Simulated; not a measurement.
# Collinear magnetic orders of free-standing square Cr monolayer, spacing 2.56 A

Aim: find out whether free-standing square Cr monolayer, spacing 2.56 A carries moments, and which collinear order costs least.

Calculated with an electronic-structure code; PBE; plane-wave spin-polarised DFT, collinear, PAW, self-consistent single point; PAW set soft_1.

### Step 1. Set-up

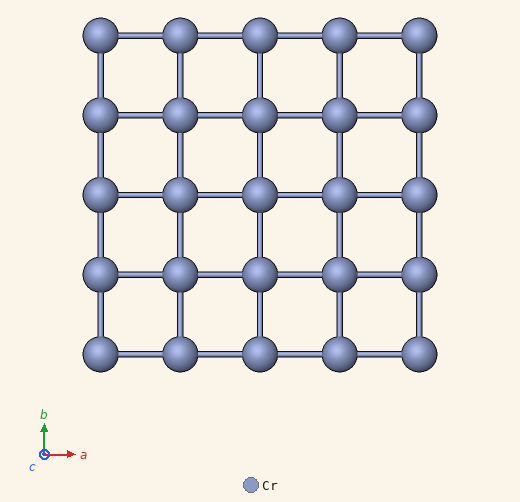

The starting structure, seen from above (chromium light blue). 4×4×1 cells are drawn. Some periodic images of atoms are drawn too.

The cell holds 1 atom: 1 Cr. Its edges and angles: a = 2.560 Å, b = 2.560 Å, c = 14.000 Å, α = 90.0°, β = 90.0°, γ = 90.0°. model lattice. Vacuum lies along c.

### Step 2. Run 1 (ferro +)

The density is converged from the given moments; the state reached depends on that start.

All moments start parallel, the simplest order.

The input, input.yaml:

```yaml
crystal:
  lattice:
    - [2.56, 0.0, 0.0]
    - [0.0, 2.56, 0.0]
    - [0.0, 0.0, 14.0]
  atoms:
    - { symbol: Cr, position: [0.0, 0.0, 0.5], spin: 2.5 }
magnetization:
  spin_polarized: true
kpoints:
  mp_grid: { grid: [14, 14, 1] }
hamiltonian:
  xc: pbe
  pseudopotentials: { kind: paw, paw: { folder: soft_1 } }
scf:
  occupations: { method: fermi_dirac, width: 0.1 }
  lower_state_search: "off"
checkpoint:
  write: ground.run
  compress: false
  write_wavefunctions: false
  write_every: 100000
```

Command:

```bash
$ dft run input.yaml --threads 4 --pin off --max-ram 8192MiB --backend cpu --events-out ev --progress --plain --runs-dir out
```

Numbers of over 12 decimals in the logs are rounded to 6 here.

Log:

```text
Engine: dft, aarch64-unknown-linux-gnu
Pseudopotentials: kind: paw
Pseudopotential: Cr, paw, valence charge 14, recommended cutoff 420 eV (normal), soft_1/Cr.paw
Functional definition: PBE
  parameter kappa = 0.804
  parameter beta = 0.066725
  exchange = pbe_x(kappa = kappa, mu = beta*pi^2/3)
  correlation = pbe_c(beta = beta)
Crystal: 1 atoms, lattice volume = 91.750 Å³
Basis set: ecut = 420 eV, 1795 PW (Γ)
Bands: 13, of which v1, the nominal top of the filled ones, is band 7 counted from 1 (6 counted from 0)
Symmetry: 16 space group operations
Space group: P4/mmm (ITA 123), of the structure as read, at distance tolerance 4.5e-5 Å
Magnetic group: BNS 123.339 (UNI 999), of the structure as read, at distance tolerance 4.5e-5 Å
k-points: 36 of 196
Non-local potential: Cr, projectors of the file, l = 0: 3, l = 1: 2, l = 2: 3, l = 3: 1
PAW form: soft (Blöchl's): semilocal exchange-correlation on the pseudo side does not see the compensation charge
PAW one-centre angular grid: Cr, 590 points (default); XC on 64 Gauss nodes
Initial density: superposition of atomic densities (neutral atoms: chi_scale 0, normalization atom)
Starting moments: Σ|m| = 2.5 μB on 1 of 1 site
Initial wavefunctions: pseudopotential atomic-orbital guess
Functional: x = pbe(κ = 0.804, μ = 0.219515), c = pbe(β = 0.066725)
SCF iter   1: F=—  HF=-3375.239417 eV  |F-HF|=—  |Δ(HF+E_count)|=         —  Δρ=6.21e-2 (↑6.21e-2 ↓1.67e-2)  dr2=3.92e0  dr2_m=8.17e-1  M=2.101 μB ∫|m|=2.103 μB  β_m=0.30  ethr=3.10e-3  ⟨swp⟩=5.3  Hψ=5083  notcnv=0
preconditioner: auto → LDOS  [metal: Δε(μ)=0.001 eV  Ē_g=5.453 eV  σ=0.100 eV  W_gap=0.00  n_scr=8 (ndim 8)  ℏωp=9.5 eV  f_vac=0.658  D(μ)=3.46/eV (n_scr^D=22)]
spin=Collinear: LDOS preconditioning applied to the charge; magnetization (m = ρ↑ − ρ↓) channel mixes plain (no charge-response kernel on spin).
SCF iter   2: F=—  HF=-3374.742755 eV  |F-HF|=—  |Δ(HF+E_count)|=   4.97e-1  Δρ=2.10e-2 (↑2.10e-2 ↓1.30e-2)  dr2=5.31e-1  dr2_m=1.44e-1  M=2.472 μB ∫|m|=2.474 μB  β_m=0.30  ethr=3.10e-3  ⟨swp⟩=2.8  Hψ=2395  notcnv=0  defer=7
SCF iter   3: F=—  HF=-3374.725407 eV  |F-HF|=—  |Δ(HF+E_count)|=   1.73e-2  Δρ=9.84e-3 (↑9.42e-3 ↓9.84e-3)  dr2=6.20e-2  dr2_m=6.09e-2  M=2.663 μB ∫|m|=2.665 μB  β_m=1.00  ethr=3.10e-3  ⟨swp⟩=2.7  Hψ=1412  notcnv=0  defer=7
SCF iter   4: F=—  HF=-3374.836087 eV  |F-HF|=—  |Δ(HF+E_count)|=   1.11e-1  Δρ=6.81e-3 (↑6.81e-3 ↓5.65e-3)  dr2=6.35e-3  dr2_m=3.04e-2  M=2.901 μB ∫|m|=2.904 μB  β_m=1.00  ethr=4.43e-4  ⟨swp⟩=2.0  Hψ=2073  notcnv=0  defer=4
SCF iter   5: F=—  HF=-3374.853966 eV  |F-HF|=—  |Δ(HF+E_count)|=   1.79e-2  Δρ=4.68e-3 (↑4.68e-3 ↓3.74e-3)  dr2=3.18e-3  dr2_m=1.42e-2  M=3.054 μB ∫|m|=3.058 μB  β_m=1.00  ethr=4.54e-5  ⟨swp⟩=2.3  Hψ=1820  notcnv=0  defer=4
SCF iter   6: F=—  HF=-3374.868190 eV  |F-HF|=—  |Δ(HF+E_count)|=   1.42e-2  Δρ=3.62e-3 (↑3.62e-3 ↓2.87e-3)  dr2=2.00e-3  dr2_m=8.68e-3  M=3.170 μB ∫|m|=3.174 μB  β_m=1.00  ethr=2.27e-5  ⟨swp⟩=2.7  Hψ=1772  notcnv=0  defer=4
SCF iter   7: F=—  HF=-3374.880803 eV  |F-HF|=—  |Δ(HF+E_count)|=   1.26e-2  Δρ=3.18e-3 (↑3.18e-3 ↓2.42e-3)  dr2=1.42e-3  dr2_m=6.51e-3  M=3.268 μB ∫|m|=3.273 μB  β_m=1.00  ethr=1.43e-5  ⟨swp⟩=2.8  Hψ=1646  notcnv=0  defer=4
SCF iter   8: F=—  HF=-3374.891873 eV  |F-HF|=—  |Δ(HF+E_count)|=   1.11e-2  Δρ=2.17e-3 (↑1.69e-3 ↓2.17e-3)  dr2=3.04e-4  dr2_m=3.09e-3  M=3.345 μB ∫|m|=3.349 μB  β_m=0.30  ethr=1.02e-5  ⟨swp⟩=2.3  Hψ=1710  notcnv=0  defer=4
Mixer restart at iter 8: flushing history
spin-set hold released at iteration 8 (site moments contracting): the magnetisation degrees of freedom join the quasi-Newton model from the next iteration; the mixer history was flushed
SCF iter   9: F=—  HF=-3374.905114 eV  |F-HF|=—  |Δ(HF+E_count)|=   1.32e-2  Δρ=3.33e-3 (↑3.33e-3 ↓2.76e-3)  dr2=4.14e-4  dr2_m=7.75e-3  M=3.395 μB ∫|m|=3.399 μB  β_m=0.65  ethr=2.17e-6  ⟨swp⟩=2.0  Hψ=1414  notcnv=0  defer=4
[...]
SCF iter  11: F=—  HF=-3374.925990 eV  |F-HF|=—  |Δ(HF+E_count)|=   4.92e-3  Δρ=2.34e-3 (↑2.34e-3 ↓2.12e-3)  dr2=1.94e-4  dr2_m=4.13e-3  M=3.568 μB ∫|m|=3.573 μB  β_m=0.18  ethr=2.17e-6  ⟨swp⟩=2.1  Hψ=1719  notcnv=0  defer=5
SCF iter  12: F=—  HF=-3374.933514 eV  |F-HF|=—  |Δ(HF+E_count)|=   7.52e-3  Δρ=1.82e-3 (↑8.81e-4 ↓1.82e-3)  dr2=1.22e-3  dr2_m=1.22e-3  M=3.638 μB ∫|m|=3.643 μB  β_m=0.71  ethr=1.39e-6  ⟨swp⟩=2.3  Hψ=1876  notcnv=0  defer=5
SCF iter  13: F=—  HF=-3374.933807 eV  |F-HF|=—  |Δ(HF+E_count)|=   2.93e-4  Δρ=3.18e-3 (↑3.18e-3 ↓2.71e-3)  dr2=1.52e-3  dr2_m=6.94e-3  M=3.818 μB ∫|m|=3.824 μB  β_m=0.79  ethr=1.39e-6  ⟨swp⟩=2.6  Hψ=1970  notcnv=0  defer=5  recentre
SCF iter  14: F=—  HF=-3374.937050 eV  |F-HF|=—  |Δ(HF+E_count)|=   3.24e-3  Δρ=8.36e-4 (↑4.22e-4 ↓8.36e-4)  dr2=4.07e-4  dr2_m=2.24e-4  M=3.717 μB ∫|m|=3.723 μB  β_m=0.90  ethr=1.39e-6  ⟨swp⟩=2.4  Hψ=1931  notcnv=0  defer=11
SCF iter  15: F=—  HF=-3374.937614 eV  |F-HF|=—  |Δ(HF+E_count)|=   5.64e-4  Δρ=4.92e-4 (↑3.58e-4 ↓4.92e-4)  dr2=1.61e-5  dr2_m=1.49e-4  M=3.750 μB ∫|m|=3.756 μB  β_m=0.90  ethr=1.39e-6  ⟨swp⟩=2.5  Hψ=1583  notcnv=0  defer=11
SCF iter  16: F=—  HF=-3374.937757 eV  |F-HF|=—  |Δ(HF+E_count)|=   1.43e-4  Δρ=1.56e-4 (↑1.56e-4 ↓8.27e-5)  dr2=7.00e-6  dr2_m=1.13e-5  M=3.776 μB ∫|m|=3.782 μB  β_m=0.88  ethr=1.15e-7  ⟨swp⟩=2.3  Hψ=1532  notcnv=0  defer=11
SCF iter  17: F=—  HF=-3374.937762 eV  |F-HF|=—  |Δ(HF+E_count)|=   5.38e-6  Δρ=1.55e-5 (↑1.55e-5 ↓9.44e-6)  dr2=2.32e-8  dr2_m=1.25e-7  M=3.775 μB ∫|m|=3.781 μB  β_m=0.94  ethr=7.14e-10  ⟨swp⟩=1.8  Hψ=2876  notcnv=0
iter 18 met the thresholds in force, and the SCF goes on: an eigenvalue changes by 0.71 meV, over its tolerance of 0.50 meV (output.eigenvalues, Limitations)
SCF iter  18: F=-3374.937762 eV  HF=-3374.937762 eV  |F-HF|=1.06e-8  |Δ(HF+E_count)|=   1.72e-7  Δρ=5.30e-6 (↑5.30e-6 ↓3.63e-6)  dr2=2.38e-9  dr2_m=1.54e-8  M=3.774 μB ∫|m|=3.780 μB  β_m=0.97  ethr=1.66e-10  ⟨swp⟩=2.7  Hψ=1792  notcnv=0
SCF iter  19: F=-3374.937762 eV  HF=-3374.937762 eV  |F-HF|=9.09e-11  |Δ(HF+E_count)|=   1.73e-8  Δρ=5.33e-7 (↑5.33e-7 ↓2.76e-7)  dr2=1.28e-10  dr2_m=9.62e-11  M=3.774 μB ∫|m|=3.780 μB  ethr=1.70e-11  ⟨swp⟩=1.0  Hψ=2787  notcnv=0
SCF 1 converged in 19 iterations: F = -3374.937762 eV  dr2 = 1.28e-10
  greatest PAW one-centre occupation: 1.000 electrons in one spin orbital (limit 2), on the Cr atom at site 0 (counted from 0), in its partial waves of l = 0
SCF converged after 19 iterations
an eigenvalue changed by more than its tolerance at an iteration that met the thresholds in force, so the SCF went on 1 time: the last check found none over its tolerance
Magnetization: 3.7743 μB (8.8871 up, 5.1129 down)
Absolute magnetization: 3.7803 μB (∫|ρ↑−ρ↓|, with the PAW one-centre terms)
Spin contamination: 0.0103 ħ² per cell (⟨S²⟩ above its minimum at these occupations)
Per-site moments (μB) at R_I (Å): [(3.107837, 1.056)]
Free energy (F): -3374.937762 eV
Harris-Foulkes:  -3374.937762 eV  (|F-HF|=9.09e-11)
Internal energy: -3374.875300 eV  (E = F + TS)
E sigma→0 (E₀):  -3374.906531 eV
Entropy (-TS):   -0.062462 eV (-62.462 meV/atom)
Fermi energy:    -0.783502 eV
--- Per-component energies (eV) ---
  E_band       = -416.613691
  E_kinetic    = 299.417958
  E_local      = -6444.850837  (includes V_loc(G=0)·N_el)
  E_nonlocal   = 50.687911
  E_hartree    = 3050.252388
  E_xc         = -112.125521
  E_vxc        = -142.339518  (∫ρ·V_xc dr)
  E_paw        = -1225.144665  (= ΣΔE_a)
  E_vpaw       = -280.034407  (= ΣTr[D̂ρ^β])
  E_aug_tail   = 0.000832  (compensation charges beyond the density's cutoff)
  E_ewald      = 1006.886635
  E_smearing   = -0.062462  (= −TS)
  E_closure    = 0.000000  (closes the sum)
  Σ components = -3374.937762   (vs F -3374.937762, Δ=0.00e0)
```

Elapsed: 4.8 s, on 4 threads of Arm Neoverse N1, shared host; peak memory 0.34 GiB; 16 s of CPU time.

Reading the cycles: dr2 is the Hartree energy of the density residual (eV), the measure of convergence; HF is the Harris–Foulkes estimate of the energy, which meets the free energy F at convergence.

Site moment by atom:

```tsv
atom	site moment (μB)
Cr1	3.11
```

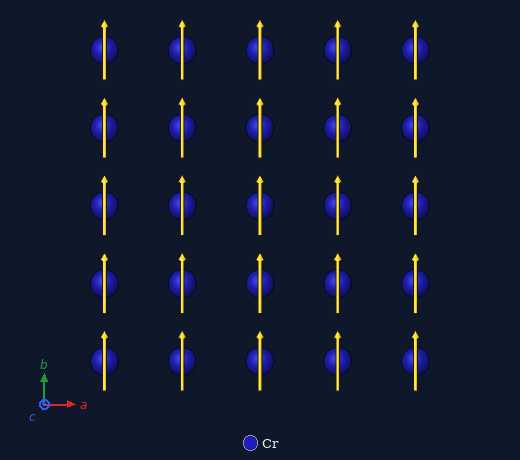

Site moment as arrows, the longest 3.11 μB. Up and down stand for the sign. Arrows give size and sign along the axis of quantisation, drawn up and down the page. 4×4×1 cells are drawn. Some periodic images of atoms are drawn too.

The run ends ferromagnetic, with moments up to 3.11 μB.

### Step 3. Order 2, typed as antiferro q=(1/2,1/2,0) +−

Wavevectors q are in fractions of the reciprocal vectors of the first cell as typed.

Opposed moments come next; the k mesh has the same density, so that energies compare.

This order needs a doubled cell of 2 atoms.

input.yaml, the sections that differ from step 2:

```yaml
crystal:
  lattice:
    - [5.12, 0.0, 0.0]
    - [2.56, 2.56, 0.0]
    - [0.0, 0.0, 14.0]
  atoms:
    - { symbol: Cr, position: [0.0, 0.0, 0.5], spin: 2.5 }
    - { symbol: Cr, position: [0.5, 0.0, 0.5], spin: -2.5 }
kpoints:
  mp_grid: { grid: [7, 14, 1] }
# magnetization, hamiltonian, scf, checkpoint: as in step 2
```

Log:

```text
[...]
Crystal: 2 atoms, lattice volume = 183.501 Å³
Basis set: ecut = 420 eV, 3559 PW (Γ)
Bands: 21, of which v1, the nominal top of the filled ones, is band 14 counted from 1 (13 counted from 0)
Symmetry: 16 space group operations
[...]
k-points: 20 of 98
[...]
Starting moments: Σ|m| = 5 μB on 2 of 2 sites
Starting magnetic order: antiferromagnet; a translation exchanges its spin sublattices: spin-degenerate at every k-point
[...]
SCF iter   1: F=—  HF=-6751.492935 eV  |F-HF|=—  |Δ(HF+E_count)|=         —  Δρ=3.12e-2 (↑3.12e-2 ↓3.12e-2)  dr2=5.47e0  dr2_m=3.34e-1  M=0.000 μB ∫|m|=5.162 μB  β_m=1.00  ethr=3.10e-3  ⟨swp⟩=6.2  Hψ=2035  notcnv=0
[...]
SCF iter  12: F=-6751.391174 eV  HF=-6751.391174 eV  |F-HF|=3.35e-10  |Δ(HF+E_count)|=   4.27e-6  Δρ=3.60e-7 (↑3.60e-7 ↓3.56e-7)  dr2=5.59e-11  dr2_m=1.90e-10  M=0.000 μB ∫|m|=7.474 μB  ethr=2.33e-10  ⟨swp⟩=1.0  Hψ=1267  notcnv=0
SCF 1 converged in 12 iterations: F = -6751.391174 eV  dr2 = 5.59e-11
[...]
SCF converged after 12 iterations
[...]
Magnetization: 0.0000 μB (14.0000 up, 14.0000 down)
Absolute magnetization: 7.4744 μB (∫|ρ↑−ρ↓|, with the PAW one-centre terms)
[...]
Per-site moments (μB) at R_I (Å): [(3.326256, 1.056), (-3.326256, 1.056)]
Free energy (F): -6751.391174 eV
[...]
Internal energy: -6751.366672 eV  (E = F + TS)
E sigma→0 (E₀):  -6751.378923 eV
Entropy (-TS):   -0.024503 eV (-12.251 meV/atom)
Fermi energy:    -1.105425 eV
[...]
```

Elapsed: 2.9 s, on 4 threads; peak memory 0.5 GiB; 10 s of CPU time.

Site moment by atom:

```tsv
atom	site moment (μB)
Cr1	3.33
Cr2	-3.33
```

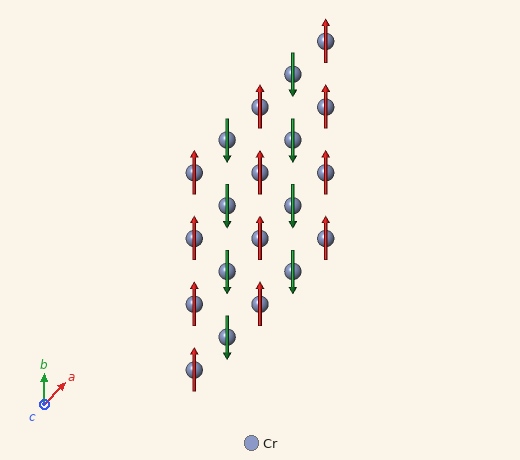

Site moment as arrows, the longest 3.33 μB. Up and down stand for the sign. Arrows give size and sign along the axis of quantisation, drawn up and down the page. The two directions have two colours. 2×3×1 cells are drawn. Some periodic images of atoms are drawn too.

The run ends antiferromagnetic, with moments up to 3.33 μB, 758 meV an atom below the first run in free energy.

### Step 4. Order 3, typed as antiferro q=(0,1/2,0) +−

A self-consistent run from these starting moments shows which magnetic state they lead to.

The cell is doubled to 2 atoms to hold this order.

This run holds the same structure in another cell (a 5.120 → 2.560 Å, b 3.620 → 5.120 Å, γ 45.0 → 90.0°).

input.yaml, the sections that differ from step 3:

```yaml
crystal:
  lattice:
    - [2.56, 0.0, 0.0]
    - [0.0, 5.12, 0.0]
    - [0.0, 0.0, 14.0]
  atoms:
    - { symbol: Cr, position: [0.0, 0.0, 0.5], spin: 2.5 }
    - { symbol: Cr, position: [0.0, 0.5, 0.5], spin: -2.5 }
kpoints:
  mp_grid: { grid: [14, 7, 1] }
# magnetization, hamiltonian, scf, checkpoint: as in step 3
```

Log:

```text
[...]
Crystal: 2 atoms, lattice volume = 183.501 Å³
Basis set: ecut = 420 eV, 3595 PW (Γ)
Bands: 21, of which v1, the nominal top of the filled ones, is band 14 counted from 1 (13 counted from 0)
Symmetry: 8 space group operations
[...]
k-points: 32 of 98
[...]
Starting moments: Σ|m| = 5 μB on 2 of 2 sites
[...]
SCF converged after 12 iterations
Magnetization: 0.0000 μB (14.0000 up, 14.0000 down)
Absolute magnetization: 8.0592 μB (∫|ρ↑−ρ↓|, with the PAW one-centre terms)
[...]
Per-site moments (μB) at R_I (Å): [(3.388561, 1.056), (-3.388561, 1.056)]
Free energy (F): -6750.851071 eV
[...]
Internal energy: -6750.782742 eV  (E = F + TS)
E sigma→0 (E₀):  -6750.816906 eV
Entropy (-TS):   -0.068329 eV (-34.165 meV/atom)
Fermi energy:    -0.987756 eV
[...]
```

Run time: 4.2 s. Hardware: 4 threads; peak memory 0.5 GiB.

Site moment by atom:

```tsv
atom	site moment (μB)
Cr1	3.39
Cr2	-3.39
```

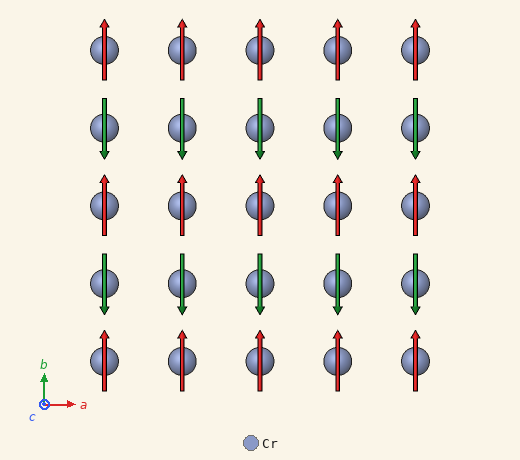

Site moment as arrows, the longest 3.39 μB. Up and down stand for the sign. Arrows give size and sign along the axis of quantisation, drawn up and down the page. The two directions have two colours. 4×2×1 cells are drawn. Some periodic images of atoms are drawn too.

The run ends antiferromagnetic, with moments up to 3.39 μB, 488 meV an atom below the first run in free energy.

### Step 5. Energies of the orders

Lowest of the starts tried; no proof of the ground state. Ranking, by row:

```tsv
typed order	final state	order kept	energy over the lowest (meV an atom)	energy (meV a magnetic atom)	largest moment (μB)	net moment (μB a cell)	atoms
antiferro q=(1/2,1/2,0) +-	antiferromagnetic	yes	0	0	3.326	0	2
antiferro q=(0,1/2,0) +-	antiferromagnetic	yes	270.1	270.1	3.389	0	2
ferro +	ferromagnetic	yes	757.8	757.8	3.108	3.774	1
```

### Step 6. Check by the couplings

Couplings from a run on the lowest state (constrained moments), the nearest shells, then any above a tenth of the largest J:

```tsv
pair	distance (Å)	mean J (meV)	range within the shell (meV)
Cr–Cr	2.56	-75.0	0
Cr–Cr	3.62	-12.8	0
```

With E = −Σ J e·e over ordered pairs, summed pair by pair out to 5.12 Å, the orders cost (meV a magnetic atom):

```tsv
typed order	self-consistent	from the couplings
antiferro q=(1/2,1/2,0) +-	0.0	0.0
antiferro q=(0,1/2,0) +-	270.1	197.7
ferro +	757.8	600.1
```

### Step 7. Summary of results

- lowest state found: antiferromagnetic (typed antiferro q=(1/2,1/2,0) +−)
- largest site moment in that state: 3.33 μB
- net moment a cell in that state: 0 μB
- next state: antiferromagnetic, 270 meV a magnetic atom higher

What this shows: Of the runs that finished, the antiferromagnetic state from the start «antiferro q=(1/2,1/2,0) +−» lies lowest, with moments up to 3.33 μB, 270 meV a magnetic atom below the next, another antiferromagnetic state. The couplings rank the orders as the self-consistent runs do; the largest miss is 158 meV, on an order at 758 meV.

What this leaves open: Only free energies at a smearing of 0.1 eV are compared; with states at the Fermi level the differences shift at zero width. Only 3 distinct end states were reached, which is no proof of the ground state: further patterns and wavevectors are not in the ranking. The program's own search for lower states was off in the run that this rests on.

[Logs and program files are shortened in this print: banners, set-up blocks, solver, clock and traceback lines can be left out without a mark of their own.]

[Logs are printed without paths, hosts, clocks, repeated set-up lines and the standing remarks that a program may print on its own settings, such as how far it seeks lower states.]

[Hosts, paths, dates, database ids (printed as entryN), source tags and the programs' standing remarks are cut or masked in the printed files.]

[Where a cell is said to come from a database of computed structures, the database is the Materials Project.]
